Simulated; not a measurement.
## Run report: Pt$_{2}$HS$_{4}$, single-point calculation (part 1 of 2)

The run: single-point calculation of Pt$_{2}$HS$_{4}$ (slab, 14 atoms in the cell). Method and program: DFT PBE+D3(BJ), scalar-relativistic, plane waves, PAW, PAW set soft_1, no spin polarisation.

Figures and captions count atoms from 1; the log counts them from 0 in places.

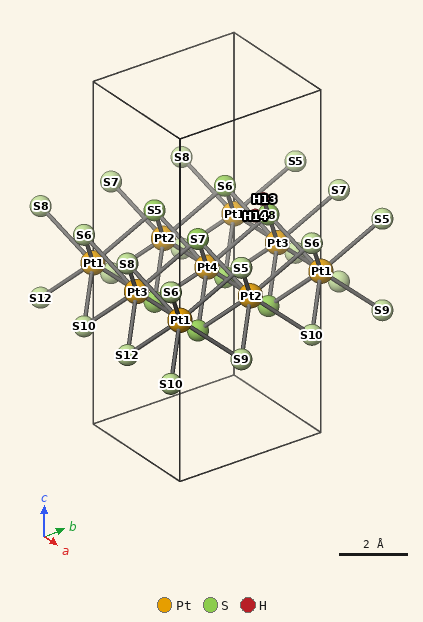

The structure as given in the input (ball-and-stick view of the cell of the calculation, with the vacuum cut short, seen slightly off an axis; neighbours outside the cell are drawn fainter; atoms are numbered from 1 in the order of the input). An atom can appear more than once, as a periodic image.

## The input
```yaml
crystal:
  lattice:
    - [6.8569277558, 0.0, 0.0]
    - [-3.4284638779, 5.9382736284, 0.0]
    - [0.0, 0.0, 20.8345022645]
  atoms:
    - { symbol: Pt, position: [0.0, 0.0, 0.2600134653] }
    - { symbol: Pt, position: [0.0, 0.5, 0.2600134653] }
    - { symbol: Pt, position: [0.5, 0.0, 0.2600134653] }
    - { symbol: Pt, position: [0.5, 0.5, 0.2600134653] }
    - { symbol: S, position: [0.1666666667, 0.3333333333, 0.3280377029] }
    - { symbol: S, position: [0.1666666667, 0.8333333333, 0.3280377029] }
    - { symbol: S, position: [0.6666666667, 0.3333333333, 0.3280377029] }
    - { symbol: S, position: [0.6666666667, 0.8333333333, 0.3280377029] }
    - { symbol: S, position: [0.1666666667, 0.3333333333, 0.1919892277] }
    - { symbol: S, position: [0.1666666667, 0.8333333333, 0.1919892277] }
    - { symbol: S, position: [0.6666666667, 0.3333333333, 0.1919892277] }
    - { symbol: S, position: [0.6666666667, 0.8333333333, 0.1919892277] }
    - { symbol: H, position: [0.7554908443, 0.7445091557, 0.3649956293] }
    - { symbol: H, position: [0.9111758224, 0.5888241776, 0.3649956293] }
basis:
  ecutwfc: 420
kpoints:
  mp_grid: { grid: [6, 6, 1] }
hamiltonian:
  xc: pbe
  pseudopotentials: { kind: paw, paw: { folder: soft_1 } }
  dispersion: d3bj
scf:
  occupations: { method: gaussian, width: 0.1 }
output:
  forces: true
  eigenvalues: true
  write_density: true
  write_potential: true
  elf: true
  volumetric_format: npy
efield:
  axis: 3
  dipole_correction: true
  ramp_width: 0.04
```

Launched with:
```bash
dft run input.yaml --threads 2 --pin off --max-ram 6144MiB --backend cpu --events-out ev --progress --plain --runs-dir out
```

## What the program printed
```
Engine: dft, x86_64-unknown-linux-gnu
Pseudopotentials: kind: paw
Pseudopotential: Pt, paw, valence charge 18, recommended cutoff 420 eV (normal), [file]
Pseudopotential: S, paw, valence charge 6, recommended cutoff 420 eV (normal), [file]
Pseudopotential: H, paw, valence charge 1, recommended cutoff 420 eV (normal), [file]
Functional definition: PBE
  parameter kappa = 0.804
  parameter beta = 0.06672455060314922
  exchange = pbe_x(kappa = kappa, mu = beta*pi^2/3)
  correlation = pbe_c(beta = beta)
Crystal: 14 atoms, lattice volume = 848.346 Å³
Basis set: ecut = 420 eV, 16605 PW (Γ), exchange–correlation on 96×96×288 points (8 copies of the dense FFT grid, shifted against one another)
Bands: 75, of which v1, the nominal top of the filled ones, is band 61 counted from 1 (60 counted from 0)
Symmetry: 2 space group operations
Space group: Cm (ITA 8), of the structure as read, at distance tolerance 9.5e-5 Å
k-points: 13 of 36 (time reversal used)
Non-local potential: Pt, projectors of the file, l = 0: 3, l = 1: 2, l = 2: 2, l = 3: 1
Non-local potential: S, projectors of the file, l = 0: 2, l = 1: 2, l = 2: 1
Non-local potential: H, projectors of the file, l = 0: 2, l = 1: 1
PAW form: soft (Blöchl's): semilocal exchange-correlation on the pseudo side does not see the compensation charge
PAW one-centre angular grid: Pt, 590 points (default); XC on 64 Gauss nodes
PAW one-centre angular grid: S, 110 points (default); XC on 64 Gauss nodes
PAW one-centre angular grid: H, 110 points (default); XC on 64 Gauss nodes
Initial density: superposition of atomic densities (neutral atoms: chi_scale 0, normalization atom)
Initial wavefunctions: pseudopotential atomic-orbital guess
Functional: x = pbe(κ = 0.804, μ = 0.2195149727645171), c = pbe(β = 0.06672455060314922)
SCF iter   1: F=—  HF=-57350.049198 eV  |F-HF|=—  |Δ(HF+E_count)|=         —  Δρ=4.66e-2  dr2=2.47e1  ethr=3.10e-3  p=0.000 e·Å  D=3.59e-6 V/Å  ΔV_dip=-0.00 eV  dr2_dipole=1.50e-3  V_vac-E_F(+/−)=4.74/4.74 eV  ⟨swp⟩=10.7  Hψ=5312  notcnv=0  defer=2
efield: sawtooth ramp at fractional position 0.7585 (placed from the atoms, in the widest stretch of the axis that holds none; the zero of the levels goes with the place), width 0.0400; the density the first Hamiltonian is built on has a dipole p = 0.000 e·Å; the dipole correction subtracts the counter field D = 3.59e-6 V/Å, which shifts the + side's vacuum level by -0.00 eV against the − side's; the planar-averaged density in the ramp window peaks in size at 5.3e-6 e/Å³
preconditioner: auto → LDOS  [metal: Δε(μ)=0.034 eV  Ē_g=8.221 eV  σ=0.100 eV  W_gap=0.19  n_scr=108 (ndim 8)  ℏωp=12.1 eV  f_vac=0.684  D(μ)=11.52/eV (n_scr^D=52)  β→1.0]
SCF iter   2: F=—  HF=-57346.579406 eV  |F-HF|=—  |Δ(HF+E_count)|=    3.47e0  Δρ=1.47e-2  dr2=4.03e0  ethr=3.10e-3  p=0.017 e·Å  D=3.69e-3 V/Å  ΔV_dip=-0.08 eV  dr2_dipole=2.23e-1  V_vac-E_F(+/−)=4.70/4.78 eV  ⟨swp⟩=3.0  Hψ=2061  notcnv=0  defer=80
SCF iter   3: F=—  HF=-57346.225533 eV  |F-HF|=—  |Δ(HF+E_count)|=   3.54e-1  Δρ=9.47e-3  dr2=1.07e0  ethr=3.10e-3  p=0.090 e·Å  D=1.92e-2 V/Å  ΔV_dip=-0.40 eV  dr2_dipole=3.54e-3  V_vac-E_F(+/−)=4.74/5.14 eV  ⟨swp⟩=3.0  Hψ=1554  notcnv=0  defer=80
SCF iter   4: F=—  HF=-57346.012802 eV  |F-HF|=—  |Δ(HF+E_count)|=   2.13e-1  Δρ=2.90e-3  dr2=2.11e-1  ethr=8.75e-4  p=0.092 e·Å  D=1.96e-2 V/Å  ΔV_dip=-0.41 eV  dr2_dipole=4.37e-3  V_vac-E_F(+/−)=4.74/5.15 eV  ⟨swp⟩=3.0  Hψ=1925  notcnv=0  defer=82
SCF iter   5: F=—  HF=-57345.969949 eV  |F-HF|=—  |Δ(HF+E_count)|=   4.29e-2  Δρ=8.34e-4  dr2=1.51e-2  ethr=1.73e-4  p=0.098 e·Å  D=2.10e-2 V/Å  ΔV_dip=-0.44 eV  dr2_dipole=1.13e-3  V_vac-E_F(+/−)=4.77/5.21 eV  ⟨swp⟩=2.8  Hψ=2004  notcnv=0  defer=82
SCF iter   6: F=—  HF=-57345.968930 eV  |F-HF|=—  |Δ(HF+E_count)|=   1.02e-3  Δρ=2.83e-4  dr2=1.49e-3  ethr=1.24e-5  p=0.103 e·Å  D=2.19e-2 V/Å  ΔV_dip=-0.46 eV  dr2_dipole=4.00e-5  V_vac-E_F(+/−)=4.78/5.24 eV  ⟨swp⟩=2.0  Hψ=1388  notcnv=0  defer=82
SCF iter   7: F=—  HF=-57345.968940 eV  |F-HF|=—  |Δ(HF+E_count)|=   9.38e-6  Δρ=1.16e-4  dr2=1.94e-4  ethr=1.22e-6  p=0.104 e·Å  D=2.22e-2 V/Å  ΔV_dip=-0.46 eV  dr2_dipole=1.41e-6  V_vac-E_F(+/−)=4.78/5.25 eV  ⟨swp⟩=2.0  Hψ=1440  notcnv=0  defer=82
SCF iter   8: F=—  HF=-57345.968997 eV  |F-HF|=—  |Δ(HF+E_count)|=   5.77e-5  Δρ=3.41e-5  dr2=2.40e-5  ethr=1.59e-7  p=0.105 e·Å  D=2.23e-2 V/Å  ΔV_dip=-0.46 eV  dr2_dipole=1.67e-6  V_vac-E_F(+/−)=4.79/5.25 eV  ⟨swp⟩=2.0  Hψ=1476  notcnv=0  defer=82
SCF iter   9: F=—  HF=-57345.968812 eV  |F-HF|=—  |Δ(HF+E_count)|=   1.85e-4  Δρ=1.00e-5  dr2=1.42e-6  ethr=1.97e-8  p=0.105 e·Å  D=2.24e-2 V/Å  ΔV_dip=-0.47 eV  dr2_dipole=2.96e-8  V_vac-E_F(+/−)=4.79/5.25 eV  ⟨swp⟩=2.0  Hψ=1412  notcnv=0  defer=82
SCF iter  10: F=—  HF=-57345.968815 eV  |F-HF|=—  |Δ(HF+E_count)|=   2.54e-6  Δρ=4.53e-6  dr2=3.25e-7  ethr=1.16e-9  p=0.105 e·Å  D=2.24e-2 V/Å  ΔV_dip=-0.47 eV  dr2_dipole=4.18e-9  V_vac-E_F(+/−)=4.79/5.25 eV  ⟨swp⟩=3.0  Hψ=2114  notcnv=0  defer=82
SCF iter  11: F=-57345.968816 eV  HF=-57345.968816 eV  |F-HF|=2.63e-7  |Δ(HF+E_count)|=   7.37e-7  Δρ=1.94e-6  dr2=5.00e-8  ethr=8.20e-11  p=0.105 e·Å  D=2.24e-2 V/Å  ΔV_dip=-0.47 eV  dr2_dipole=4.67e-9  V_vac-E_F(+/−)=4.79/5.25 eV  ⟨swp⟩=26.6  Hψ=9478  notcnv=0
SCF 1 converged in 11 iterations: F = -57345.968816 eV  dr2 = 5.00e-8
  greatest PAW one-centre occupation: 1.000 electrons in one spin orbital (limit 2), on the Pt atom at site 3 (counted from 0), in its partial waves of l = 0
```

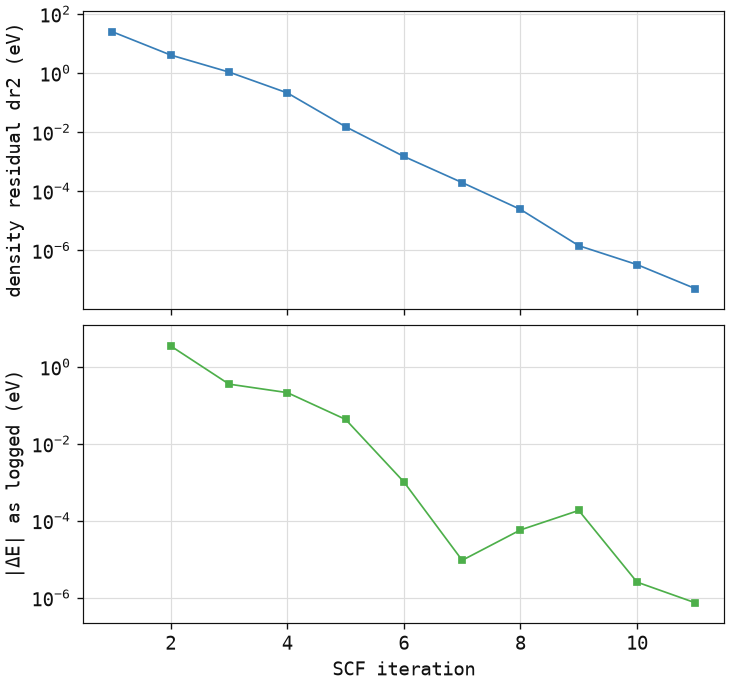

Convergence of the self-consistent field: density residual dr2 and size of the energy change against the SCF iteration. The residual falls at every step.

```
WARN: The input density's exchange-correlation potential varies sharply where the density is thin. Do not read a vacuum level from v_tot or v_xc, or from such a field of the output density. On a cell that repeats whose density bears no net charge and no dipole along the vacuum's axis use v_es (v_loc + v_h of the components); under efield.dipole_correction with no amplitude use v_es + v_field, which holds any external_charges[].barrier, or the levels of the report's work_function block, which leave it out; under a non-zero efield.amplitude the vacuum is tilted and has no level; on a cell that repeats and bears such a dipole with no correction it is tilted too, and efield.dipole_correction with no amplitude gives each side of its ramp a level where efield: is served; in a cell that repeats whose density bears a net charge (total_charge, or a fill off its count) it is curved and has none; of a slab under crystal.periodic whose density bears no net charge use v_es, which has a level on each side, short of where the two are joined; of another it falls or rises all the way out and has none; of a slab beside external_charges read slab_vacuum_level instead, which it has where they leave it neutral. The grid or the basis barely resolves most such structure, and the values can differ between equally converged runs; as a rule a tighter scf.convergence.dr2_threshold does not remove it. Where the density itself ripples (under the LDA too) a higher basis.ecutwfc lessens it. The files hold the spikes' plane waves up to the density's cutoff. Files: v_tot and the like, and their columns of v_z.tsv (output.write_potential); v_xc and the like, and their columns of v_comp_z.tsv (output.write_potential_components); where files of the output density stand in their place, no point of their own thin density is over the threshold below, and this is of outcome.potential() and, of a run that writes arrays (npy), the arrays of these names. Measured: with its Gaussian average of σ = 0.25 Å subtracted twice, the exchange-correlation potential is over 0.1 eV at 1049 of the grid points where the equally averaged density (valence and model cores) is under 1e-3 e/Å³, and 0.160 eV at the most among them, at an averaged density of 1.8e-7 e/Å³. See output.write_potential in the manual, Limitations
SCF converged after 11 iterations
Free energy (F): -57345.968816 eV
Harris-Foulkes:  -57345.968816 eV  (|F-HF|=2.63e-7)
Internal energy: -57345.921394 eV  (E = F + TS)
E sigma→0 (E₀):  -57345.945105 eV
Entropy (-TS):   -0.047422 eV (-3.387 meV/atom)
Fermi energy:    -0.740291 eV
Dipole field:    D = 0.022493 V/Å  (p = 0.105453 e·Å, saw-weighted, corrected)
Work function:   Φ+ = 4.7857 eV   Φ− = 5.2543 eV
Levels:          The Fermi level and band energies are counted from a zero that moves with the ramp; work functions are not
--- Per-component energies (eV) ---
  E_band       = -2679.152506
  E_kinetic    = 3251.651884
  E_local      = -87758.901640  (includes V_loc(G=0)·N_el)
  E_nonlocal   = 1095.145045
  E_hartree    = 41920.804716
  E_xc         = -1650.826063
  E_vxc        = -1760.409833  (∫ρ·V_xc dr)
  E_paw        = -42804.884361  (= ΣΔE_a)
  E_vpaw       = -1349.217860  (= ΣTr[D̂ρ^β])
  E_aug_tail   = 0.002710  (compensation charges beyond the density's cutoff)
  E_efield     = 0.001186  (sawtooth field / dipole correction)
  E_vefield    = 0.960471  (∫n·V_field dr)
  E_ewald      = 28604.696134
  E_disp       = -3.611006  (pairwise vdW)
  E_smearing   = -0.047422  (= −TS)
  E_closure    = 0.000000  (closes the sum)
  Σ components = -57345.968816   (vs F -57345.968816, Δ=0.00e0)
```

Run time: the PBE+D3(BJ) single point behind this (14 atoms in its input) took 24 s of wall time on 2 threads of Intel Xeon 6975P-C (Granite Rapids), with a peak memory of 1.5 GiB. The host was shared, so the time is rough. The program was a development build.
